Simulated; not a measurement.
# CH5BOSi: molecular dynamics

Aim: follow the molecule's vibrations and see whether its bonds hold. The start is relaxed first. Runs: 100 steps of 0.5 fs under a Langevin thermostat at 200 K; 100 steps of 0.25 fs under a Langevin thermostat at 200 K; 100 steps of 0.5 fs at constant energy (fourth-order Milne integrator), with velocities drawn for 100 K. SMILES of the start: B1OC[SiH2]1.

Program: an electronic-structure code. Level of theory: RKS LDA/def2-SVP. These are calculated values, not measurements.

## Step 1: The structure to begin with

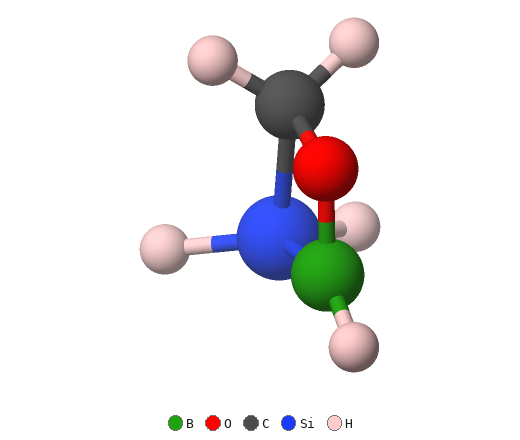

The starting structure, seen from a free direction (boron green, oxygen red, carbon dark grey, silicon blue, hydrogen pink).

Coordinates:

```xyz
9

B    -0.8298    0.5106   -1.0195
O     0.4690    0.8280   -1.0394
C     1.0211    0.1510    0.1146
Si   -0.7028   -0.5890    0.6194
H    -1.5467    0.9209   -1.8490
H     1.7997   -0.5341   -0.2243
H     1.4809    0.8939    0.7679
H    -0.6267   -2.0549    0.6633
H    -1.0647   -0.1263    1.9670
```

## Step 2: Relaxing the start

Input file input.yaml:

```yaml
crystal:
  periodic: [false, false, false]
  atoms:
    - { symbol: B, position_ang: [-0.82977, 0.51056, -1.01948] }
    - { symbol: O, position_ang: [0.46897, 0.82796, -1.03943] }
    - { symbol: C, position_ang: [1.02106, 0.15098, 0.11462] }
    - { symbol: Si, position_ang: [-0.70279, -0.58902, 0.61945] }
    - { symbol: H, position_ang: [-1.5467, 0.9209, -1.84901] }
    - { symbol: H, position_ang: [1.79967, -0.53409, -0.22427] }
    - { symbol: H, position_ang: [1.48088, 0.89385, 0.76787] }
    - { symbol: H, position_ang: [-0.62665, -2.05488, 0.66327] }
    - { symbol: H, position_ang: [-1.06468, -0.12625, 1.96697] }
basis:
  gaussian: { orbitals: def2-SVP }
hamiltonian:
  xc: lda
relax:
  f_tol: 0.02
  max_steps: 40
scf:
  lower_state_search: "off"
```

The run is started by

```
$ dft run input.yaml --threads 1 --pin off --max-ram 2048MiB --backend cpu --events-out ev --progress --plain --runs-dir out
```

The program printed (excerpt; [...] marks lines left out):

```text
Warning: RAYON_NUM_THREADS=1 ignored (pool sized by the plan → 1); use --threads N
[...]
Functional definition: SPW92
[...]
941 factors; their error is unknown
[...]
mean field -11648.95659175 eV, -428.0912588005 hartree, gradient 2.7e-6 eV, S^2 0.000000; 0 other end points of the search recorded, 0 dependent functions left out
[...]
reference -11648.95662381 eV, -428.0912599787 hartree; 19, 19 occupied and 66, 66 virtual orbitals, 941 factors
relax step   1: F+E_penalty+E_count = -11648.95659175 eV  Δ(F+E_penalty+E_count) = +0.000e0 eV  max|allowed force component| = 9.117e-1 eV/Å  Δτ_max = 0.0000 Å  (17 SCF iters, accepted)
[...]
relax step   4: F+E_penalty+E_count = -11649.09479445 eV  Δ(F+E_penalty+E_count) = -3.773e-4 eV  max|allowed force component| = 4.719e-2 eV/Å  Δτ_max = 0.0052 Å  (21 SCF iters, accepted)
[...]
relax step   5: F+E_penalty+E_count = -11649.09488895 eV  Δ(F+E_penalty+E_count) = -9.450e-5 eV  max|allowed force component| = 1.787e-2 eV/Å  Δτ_max = 0.0032 Å  (13 SCF iters, accepted)
Total energy: -11649.09492120 eV, -428.0963423140 hartree
Atom 0 at    -0.845984     0.510861    -1.022698 Å, force    -0.008800    -0.002016    -0.000664 eV/Å
Atom 1 at     0.470077     0.821012    -1.040486 Å, force     0.006708     0.013743    -0.017866 eV/Å
Atom 2 at     1.055258     0.165023     0.105698 Å, force    -0.011479    -0.011371     0.011623 eV/Å
Atom 3 at    -0.634178    -0.594482     0.657547 Å, force     0.009164     0.002835     0.000033 eV/Å
Atom 4 at    -1.597548     0.931918    -1.883159 Å, force     0.002689    -0.001304     0.002871 eV/Å
Atom 5 at     1.848813    -0.538797    -0.228447 Å, force     0.002077    -0.001620     0.000185 eV/Å
Atom 6 at     1.520839     0.921283     0.775039 Å, force     0.001171     0.001839     0.001652 eV/Å
Atom 7 at    -0.684829    -2.101957     0.638384 Å, force    -0.001234     0.000286     0.001340 eV/Å
Atom 8 at    -1.132459    -0.114852     1.998111 Å, force    -0.000295    -0.002392     0.000826 eV/Å
Dipole moment:     0.139278    -0.108364     0.202813 e Å
Checks for a lower state left out: stability, starts, cluster_reference, orbital_swaps, neighbouring_geometries, increment
```

Wall time 3.7 s (1 thread of Intel Xeon 6975P-C (Granite Rapids), shared host); peak memory 0.15 GiB.

Relaxation path:

| step | energy from step 1 (eV) | largest force component (eV/Å) |
| --- | --- | --- |
| 1 | 0.0000 | 0.9117 |
| 2 | -0.1290 | 0.3098 |
| 3 | -0.1378 | 0.0962 |
| 4 | -0.1382 | 0.0472 |
| 5 | -0.1383 | 0.0179 |

Step 1 is the start.

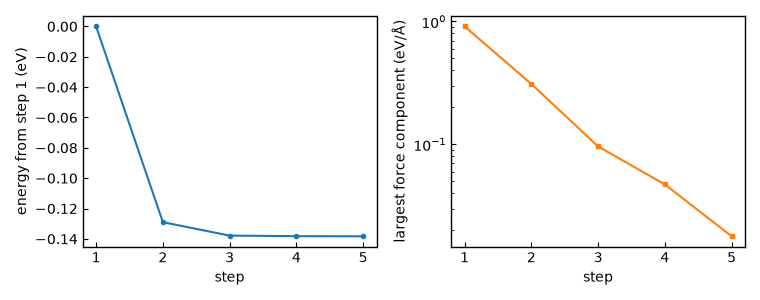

Energy and largest force along the relaxation.

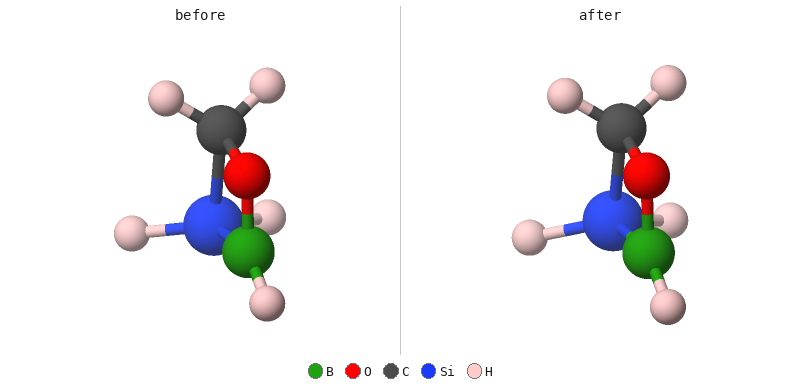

Before and after, at one scale.

After: Bond lengths: B1–O2 1.352 Å, O2–C3 1.444 Å, B1–Si4 2.022 Å, C3–Si4 1.933 Å, B1–H5 1.218 Å, C3–H6 1.112 Å, C3–H7 1.112 Å, Si4–H8 1.508 Å, Si4–H9 1.508 Å. Angles (14 of 16 angles, heavy atoms first): B1–O2–C3 106.2°, O2–B1–Si4 92.0°, O2–C3–Si4 92.9°, B1–Si4–C3 68.9°, O2–B1–H5 120.8°, Si4–B1–H5 147.2°, O2–C3–H6 109.8°, O2–C3–H7 109.8°, Si4–C3–H6 117.4°, Si4–C3–H7 117.5°, B1–Si4–H8 122.2°, B1–Si4–H9 122.0°, C3–Si4–H8 114.7°, C3–Si4–H9 114.7°.

## Step 3: Run 1

100 steps of 0.5 fs under a Langevin thermostat at 200 K, from the relaxed start.

Input file input.yaml:

```yaml
crystal:
  periodic: [false, false, false]
  atoms:
    - { symbol: B, position_ang: [-0.845984, 0.510861, -1.022698] }
    - { symbol: O, position_ang: [0.470077, 0.821012, -1.040486] }
    - { symbol: C, position_ang: [1.055258, 0.165023, 0.105698] }
    - { symbol: Si, position_ang: [-0.634178, -0.594482, 0.657547] }
    - { symbol: H, position_ang: [-1.597548, 0.931918, -1.883159] }
    - { symbol: H, position_ang: [1.848813, -0.538797, -0.228447] }
    - { symbol: H, position_ang: [1.520839, 0.921283, 0.775039] }
    - { symbol: H, position_ang: [-0.684829, -2.101957, 0.638384] }
    - { symbol: H, position_ang: [-1.132459, -0.114852, 1.998111] }
basis:
  gaussian: { orbitals: def2-SVP }
hamiltonian:
  xc: lda
md:
  timestep: 0.5
  n_steps: 100
  ensemble: nvt_langevin
  temperature: 200.0
  initial_velocities: maxwell_boltzmann
  seed: 267339
  friction: 0.01
scf:
  lower_state_search: "off"
```

The run is started by

```
$ dft run input.yaml --threads 1 --pin off --max-ram 2048MiB --backend cpu --events-out ev --progress --plain --runs-dir out
```

The program printed (excerpt; [...] marks lines left out):

```text
Warning: RAYON_NUM_THREADS=1 ignored (pool sized by the plan → 1); use --threads N
[...]
Functional definition: SPW92
[...]
941 factors; their error is unknown
[...]
mean field -11649.09488778 eV, -428.0963410858 hartree, gradient 3.6e-6 eV, S^2 0.000000; 0 other end points of the search recorded, 0 dependent functions left out
[...]
reference -11649.09492003 eV, -428.0963422711 hartree; 19, 19 occupied and 66, 66 virtual orbitals, 941 factors
md step     0: t =     0.00 fs  T =   177.8 K  F+E_penalty+E_count = -11649.09488778 eV  E_kin = 0.206816 eV  (16 SCF iters)
[...]
md step    12: t =     6.00 fs  T =   108.2 K  F+E_penalty+E_count = -11649.00318115 eV  E_kin = 0.125910 eV  (21 SCF iters)
[...]
md step    24: t =    12.00 fs  T =   124.4 K  F+E_penalty+E_count = -11648.99552066 eV  E_kin = 0.144737 eV  (21 SCF iters)
[...]
md step    36: t =    18.00 fs  T =   127.8 K  F+E_penalty+E_count = -11648.97227338 eV  E_kin = 0.148650 eV  (21 SCF iters)
[...]
md step    47: t =    23.50 fs  T =   151.3 K  F+E_penalty+E_count = -11649.00578614 eV  E_kin = 0.176014 eV  (21 SCF iters)
md step    48: t =    24.00 fs  T =   153.4 K  F+E_penalty+E_count = -11649.00613330 eV  E_kin = 0.178413 eV  (21 SCF iters)
```

## Step 4: The output, continued: dynamics from the start

Output, continued (excerpt; [...] marks lines left out):

```text
md step    49: t =    24.50 fs  T =   148.1 K  F+E_penalty+E_count = -11649.00489310 eV  E_kin = 0.172319 eV  (21 SCF iters)
[...]
md step    62: t =    31.00 fs  T =   184.5 K  F+E_penalty+E_count = -11648.99155480 eV  E_kin = 0.214685 eV  (22 SCF iters)
[...]
md step    75: t =    37.50 fs  T =   167.5 K  F+E_penalty+E_count = -11648.97404407 eV  E_kin = 0.194816 eV  (21 SCF iters)
[...]
md step    88: t =    44.00 fs  T =   148.8 K  F+E_penalty+E_count = -11648.92776156 eV  E_kin = 0.173087 eV  (20 SCF iters)
[...]
md step    99: t =    49.50 fs  T =   187.2 K  F+E_penalty+E_count = -11648.96319998 eV  E_kin = 0.217824 eV  (21 SCF iters)
[...]
md step   100: t =    50.00 fs  T =   192.5 K  F+E_penalty+E_count = -11648.96463044 eV  E_kin = 0.223947 eV  (21 SCF iters)
Total energy: -11648.96466258 eV, -428.0915553978 hartree
Atom 0 at    -0.790728     0.459119    -1.098738 Å, force    -0.352755    -0.062623    -0.313960 eV/Å
Atom 1 at     0.492418     0.799077    -0.903195 Å, force     0.927986     0.135288    -0.028562 eV/Å
Atom 2 at     0.994286    -0.021097     0.187877 Å, force     0.146592     0.717818     0.257211 eV/Å
Atom 3 at    -0.806462    -0.548808     0.616070 Å, force    -0.210682     0.196894     0.354885 eV/Å
Atom 4 at    -1.400392     0.911658    -2.050827 Å, force    -0.056667    -0.013989     0.044979 eV/Å
Atom 5 at     1.572725    -0.856279    -0.239488 Å, force     0.179205    -0.276429    -0.170572 eV/Å
Atom 6 at     1.722185     0.559305     0.841300 Å, force    -0.728391    -0.254529    -0.306952 eV/Å
Atom 7 at    -1.048130    -1.984244     0.944991 Å, force    -0.107736    -0.233415     0.080339 eV/Å
Atom 8 at    -1.455968     0.361325     1.647187 Å, force     0.202448    -0.209015     0.082631 eV/Å
Dipole moment:     0.144568    -0.188867     0.176682 e Å
Checks for a lower state left out: stability, starts, cluster_reference, orbital_swaps, neighbouring_geometries, increment
```

Wall time 52 s (1 thread of Intel Xeon 6975P-C (Granite Rapids), shared host); peak memory 0.11 GiB.

## Step 5: The trajectory

The trajectory, every 4 steps (energies from step 0):

| time (fs) | T (K) | potential energy change (meV/atom) |
| --- | --- | --- |
| 0.0 | 178 | 0.0 |
| 2.0 | 155 | 3.5 |
| 4.0 | 110 | 7.9 |
| 6.0 | 108 | 10.2 |
| 8.0 | 88 | 12.4 |
| 10.0 | 121 | 11.2 |
| 12.0 | 124 | 11.0 |
| 14.0 | 131 | 11.1 |
| 16.0 | 152 | 10.2 |
| 18.0 | 128 | 13.6 |
| 20.0 | 87 | 17.5 |
| 22.0 | 119 | 12.5 |
| 24.0 | 153 | 9.9 |
| 26.0 | 163 | 10.8 |
| 28.0 | 172 | 10.7 |
| 30.0 | 180 | 11.7 |
| 32.0 | 200 | 11.5 |
| 34.0 | 177 | 14.2 |
| 36.0 | 167 | 15.0 |
| 38.0 | 160 | 14.0 |
| 40.0 | 130 | 20.4 |
| 42.0 | 116 | 21.5 |
| 44.0 | 149 | 18.6 |
| 46.0 | 139 | 21.4 |
| 48.0 | 151 | 19.8 |
| 50.0 | 193 | 14.5 |

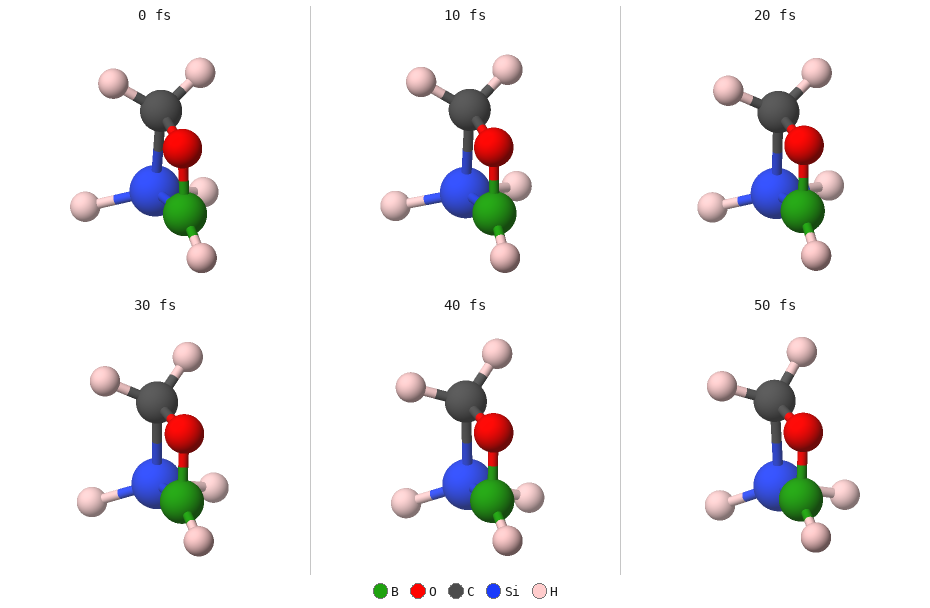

The system at six times, viewed from a free direction. Sticks join atoms within a bonding distance in each frame.

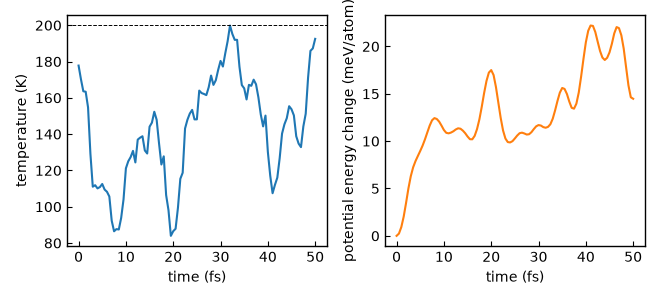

Time series of the run, each on its own scale. The dashed line is the set temperature.

## Step 6: Positions and forces

Extended XYZ, with forces in eV/Å:

```xyz
9
time_fs=6.0 T=108 dE=0.0917
B    -0.840    0.517   -1.055    0.262   -0.406    0.289
O     0.474    0.841   -1.035    0.469   -0.447    0.278
C     1.071    0.146    0.111   -0.190    0.160    0.229
Si   -0.660   -0.603    0.658    0.522    0.978   -0.134
H    -1.566    0.866   -1.971    0.019    0.104    0.105
H     1.892   -0.581   -0.144   -0.484    0.214   -0.503
H     1.593    0.882    0.780   -0.432   -0.037   -0.138
H    -0.691   -2.087    0.692   -0.090   -0.395    0.042
H    -1.078   -0.025    2.001   -0.077   -0.170   -0.168
9
time_fs=12.5 T=137 dE=0.1011
B    -0.816    0.506   -1.081    0.301   -0.481    0.626
O     0.489    0.841   -1.025    0.124   -0.458    0.144
C     1.065    0.118    0.116   -1.003    0.049   -0.496
Si   -0.689   -0.605    0.659    0.913   -0.237   -0.548
H    -1.530    0.831   -1.994   -0.175    0.208   -0.169
H     1.835   -0.603   -0.223    0.030   -0.050   -0.202
H     1.547    0.862    0.759    0.232    0.260    0.475
H    -0.712   -2.150    0.775   -0.100    0.616   -0.092
H    -1.004   -0.020    1.992   -0.321    0.094    0.262
9
time_fs=19.0 T=98 dE=0.1472
B    -0.781    0.486   -1.086   -1.038    0.024   -0.224
O     0.505    0.837   -1.007   -0.099    0.086   -0.164
C     1.032    0.085    0.105    0.377    0.158   -0.001
Si   -0.704   -0.608    0.660    0.583    0.990   -0.258
H    -1.520    0.855   -2.019    0.361   -0.122    0.441
H     1.752   -0.641   -0.366   -0.002    0.249    0.721
H     1.504    0.823    0.819    0.131   -0.622   -0.332
H    -0.773   -2.060    0.830   -0.121   -0.815   -0.036
H    -1.023    0.004    2.007   -0.192    0.050   -0.146
9
time_fs=25.0 T=148 dE=0.0926
B    -0.784    0.471   -1.094   -0.120    0.113    0.389
O     0.507    0.840   -0.995   -0.105   -0.208    0.144
C     1.017    0.061    0.105   -0.390   -0.221   -0.191
Si   -0.714   -0.597    0.654    0.147   -0.521   -0.312
H    -1.440    0.900   -2.000   -0.397    0.066   -0.336
H     1.702   -0.681   -0.321    0.415   -0.401    0.050
H     1.539    0.688    0.822    0.534    0.540    0.444
H    -0.843   -2.116    0.866    0.022    0.460   -0.212
H    -1.136    0.026    1.953   -0.107    0.173    0.023
9
time_fs=31.0 T=185 dE=0.1033
B    -0.801    0.468   -1.108    0.204    0.575   -0.221
O     0.514    0.836   -0.974   -0.541   -0.503   -0.027
C     1.005    0.043    0.117    1.115   -0.231    0.770
Si   -0.727   -0.590    0.646   -0.329   -0.217   -0.192
H    -1.464    0.949   -2.054    0.281   -0.360    0.532
H     1.693   -0.786   -0.236   -0.415    0.443   -0.077
H     1.641    0.636    0.848   -0.523   -0.079   -0.512
H    -0.903   -2.092    0.884    0.075    0.336   -0.175
H    -1.315    0.098    1.863    0.133    0.036   -0.098
9
time_fs=37.5 T=167 dE=0.1208
B    -0.799    0.486   -1.120    0.609   -0.362    0.791
O     0.514    0.818   -0.935   -0.444   -0.003   -0.715
C     1.012    0.020    0.144   -0.247    0.509    0.474
Si   -0.747   -0.579    0.638   -0.314    0.759   -0.568
H    -1.472    0.926   -2.022   -0.008    0.123   -0.174
H     1.592   -0.830   -0.242    0.399   -0.233   -0.229
H     1.669    0.654    0.783   -0.099   -0.200    0.111
H    -0.934   -2.013    0.903   -0.061   -0.678    0.066
H    -1.456    0.184    1.721    0.166    0.085    0.242
9
time_fs=44.0 T=149 dE=0.1671
B    -0.782    0.480   -1.110   -0.745   -0.447    0.003
O     0.500    0.803   -0.907    0.687    0.574   -0.661
C     1.006    0.003    0.169    0.022   -0.743   -0.592
Si   -0.771   -0.562    0.628   -0.512   -0.621   -0.078
H    -1.459    0.908   -2.045    0.275   -0.006    0.209
H     1.566   -0.878   -0.289   -0.158    0.657    0.463
H     1.689    0.617    0.774    0.192    0.015    0.413
H    -0.995   -2.067    0.920    0.070    0.631   -0.065
H    -1.481    0.293    1.645    0.169   -0.060    0.307
9
time_fs=50.0 T=193 dE=0.1303
B    -0.791    0.459   -1.099   -0.353   -0.063   -0.314
O     0.492    0.799   -0.903    0.928    0.135   -0.029
C     0.994   -0.021    0.188    0.147    0.718    0.257
Si   -0.806   -0.549    0.616   -0.211    0.197    0.355
H    -1.400    0.912   -2.051   -0.057   -0.014    0.045
H     1.573   -0.856   -0.239    0.179   -0.276   -0.171
H     1.722    0.559    0.841   -0.728   -0.255   -0.307
H    -1.048   -1.984    0.945   -0.108   -0.233    0.080
H    -1.456    0.361    1.647    0.202   -0.209    0.083
```

On run 1: Against a set 200 K the second half averages 160 K with a spread of 22 K; 16 meV/atom has gone into potential energy, and a thermostat that acts over some 100 fs has not made it up in 50 fs. The bonding pattern survives the run.

## Step 7: Run 2

100 steps of 0.25 fs under a Langevin thermostat at 200 K, starting from the last frame of an earlier run, with new velocities. H is given a mass of 10 u.

Input file input.yaml:

```yaml
crystal:
  periodic: [false, false, false]
  atoms:
    - { symbol: B, position_ang: [-0.790728, 0.459119, -1.098738] }
    - { symbol: O, position_ang: [0.492418, 0.799077, -0.903195] }
    - { symbol: C, position_ang: [0.994286, -0.021097, 0.187877] }
    - { symbol: Si, position_ang: [-0.806462, -0.548808, 0.61607] }
    - { symbol: H, position_ang: [-1.400392, 0.911658, -2.050827] }
    - { symbol: H, position_ang: [1.572725, -0.856279, -0.239488] }
    - { symbol: H, position_ang: [1.722185, 0.559305, 0.8413] }
    - { symbol: H, position_ang: [-1.04813, -1.984244, 0.944991] }
    - { symbol: H, position_ang: [-1.455968, 0.361325, 1.647187] }
basis:
  gaussian: { orbitals: def2-SVP }
hamiltonian:
  xc: lda
md:
  timestep: 0.25
  n_steps: 100
  ensemble: nvt_langevin
  temperature: 200.0
  initial_velocities: maxwell_boltzmann
  seed: 293946
  friction: 0.005
  masses: [{ species: H, mass: 10.0 }]
scf:
  lower_state_search: "off"
```

The run is started by

```
$ dft run input.yaml --threads 1 --pin off --max-ram 2048MiB --backend cpu --events-out ev --progress --plain --runs-dir out
```

The program printed (excerpt; [...] marks lines left out):

```text
Warning: RAYON_NUM_THREADS=1 ignored (pool sized by the plan → 1); use --threads N
[...]
Functional definition: SPW92
[...]
941 factors; their error is unknown
[...]
mean field -11648.96462618 eV, -428.0915540604 hartree, gradient 3.3e-6 eV, S^2 0.000000; 0 other end points of the search recorded, 0 dependent functions left out
[...]
reference -11648.96465827 eV, -428.0915552398 hartree; 19, 19 occupied and 66, 66 virtual orbitals, 941 factors
md step     0: t =     0.00 fs  T =   177.8 K  F+E_penalty+E_count = -11648.96462618 eV  E_kin = 0.206816 eV  (17 SCF iters)
[...]
md step    12: t =     3.00 fs  T =   160.6 K  F+E_penalty+E_count = -11648.95839770 eV  E_kin = 0.186834 eV  (14 SCF iters)
[...]
md step    24: t =     6.00 fs  T =   158.8 K  F+E_penalty+E_count = -11648.96194282 eV  E_kin = 0.184736 eV  (14 SCF iters)
[...]
md step    36: t =     9.00 fs  T =   156.7 K  F+E_penalty+E_count = -11648.95744122 eV  E_kin = 0.182291 eV  (13 SCF iters)
[...]
md step    47: t =    11.75 fs  T =   173.1 K  F+E_penalty+E_count = -11648.94772056 eV  E_kin = 0.201323 eV  (13 SCF iters)
md step    48: t =    12.00 fs  T =   170.2 K  F+E_penalty+E_count = -11648.94679667 eV  E_kin = 0.197992 eV  (14 SCF iters)
```

## Step 8: The log goes on: dynamics from the last frame of an earlier run

The log, continued (excerpt; [...] marks lines left out):

```text
md step    49: t =    12.25 fs  T =   168.3 K  F+E_penalty+E_count = -11648.94593864 eV  E_kin = 0.195817 eV  (14 SCF iters)
[...]
md step    62: t =    15.50 fs  T =   177.1 K  F+E_penalty+E_count = -11648.94603032 eV  E_kin = 0.206081 eV  (14 SCF iters)
[...]
md step    75: t =    18.75 fs  T =   193.0 K  F+E_penalty+E_count = -11648.95739511 eV  E_kin = 0.224559 eV  (14 SCF iters)
[...]
md step    88: t =    22.00 fs  T =   188.4 K  F+E_penalty+E_count = -11648.95415218 eV  E_kin = 0.219228 eV  (13 SCF iters)
[...]
md step    99: t =    24.75 fs  T =   185.5 K  F+E_penalty+E_count = -11648.95006034 eV  E_kin = 0.215814 eV  (14 SCF iters)
[...]
md step   100: t =    25.00 fs  T =   187.4 K  F+E_penalty+E_count = -11648.95033921 eV  E_kin = 0.217976 eV  (14 SCF iters)
Total energy: -11648.95037177 eV, -428.0910302204 hartree
Atom 0 at    -0.755983     0.501182    -1.175747 Å, force    -0.537106     0.116707    -0.215659 eV/Å
Atom 1 at     0.562448     0.706364    -1.035029 Å, force     0.542104    -0.572227     0.831405 eV/Å
Atom 2 at     0.941564    -0.019583     0.187779 Å, force     0.766383     0.979222     0.108427 eV/Å
Atom 3 at    -0.856977    -0.530363     0.625299 Å, force    -0.305694     0.188264    -0.184871 eV/Å
Atom 4 at    -1.320124     1.048409    -2.143993 Å, force     0.059990    -0.421304     0.481319 eV/Å
Atom 5 at     1.552175    -0.906291    -0.054718 Å, force     0.210625    -0.206002    -0.379064 eV/Å
Atom 6 at     1.636987     0.644698     0.816421 Å, force    -0.918681    -0.506472    -0.379420 eV/Å
Atom 7 at    -1.091435    -2.035432     0.888013 Å, force     0.102490     0.580602    -0.165901 eV/Å
Atom 8 at    -1.442647     0.267011     1.779931 Å, force     0.079889    -0.158790    -0.096237 eV/Å
Dipole moment:     0.135044    -0.170798     0.216287 e Å
Checks for a lower state left out: stability, starts, cluster_reference, orbital_swaps, neighbouring_geometries, increment
```

It took 49 s on 1 thread of Intel Xeon 6975P-C (Granite Rapids), shared host; peak memory 0.12 GiB.

[end of part 1 of 2]
